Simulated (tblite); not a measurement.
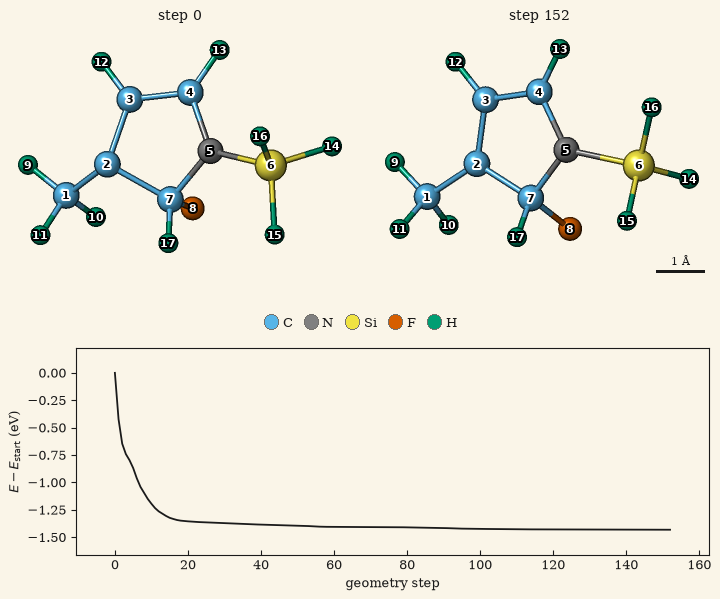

First and last geometry of a relaxation of C₅H₉FNSi (multiplicity 2), with the history of the run. A ball-and-stick model, seen at a tilt.

The calculation used GFN2-xTB geometry optimisation, gas phase (tblite). 

> What do the curves and the structures tell?

It converged. The energy falls by 1.432 eV in 152 geometry steps. The largest move after the best rigid fit is that of H16, 1.19 Å. Largest moves by element: H 1.19 Å, F 0.72 Å, C 0.55 Å, Si 0.27 Å, N 0.20 Å. Near-neighbour distances that change, for instance: C2–C3 1.475 → 1.379 Å, C4–N5 1.436 → 1.377 Å, C3–C4 1.330 → 1.383 Å, C7–F8 1.371 → 1.414 Å. Bond angles that change, for instance: C1–C2–C7 108.5° → 122.9°, C1–C2–C3 116.7° → 130.3°, F8–C7–H17 114.2° → 102.8°. Among other motions, torsion angles change about N5–Si6 by about 45°.

The GFN2-xTB geometry optimisation behind this (17 atoms in its input) needed 0.84 s of wall time on one thread of Arm Neoverse V2, with a peak memory of 0.18 GiB. The host was shared with other jobs, which can slow a run.
